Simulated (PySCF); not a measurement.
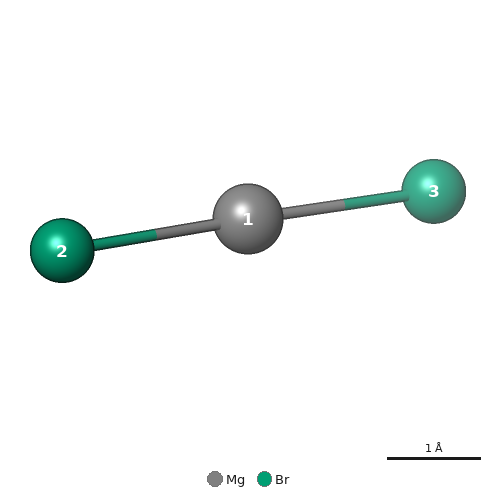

Orthographic view. Distant atoms are faded towards the background colour. Computed geometry: PBE0-D3(BJ)/def2-SVP optimisation. No frequency run is at hand to confirm it as a minimum.

Write a Z-matrix (Å, degrees) in the order of the atom numbers, with these reference atoms: 2 to 1; 3 to 1, 2.

```
Mg 
Br   1   2.343
Br   1   2.343   2   178.9
```

Time and hardware: the PBE0-D3(BJ)/def2-SVP geometry optimisation behind this (3 atoms in its input) took 6.1 s of wall time on one thread (processor not recorded).
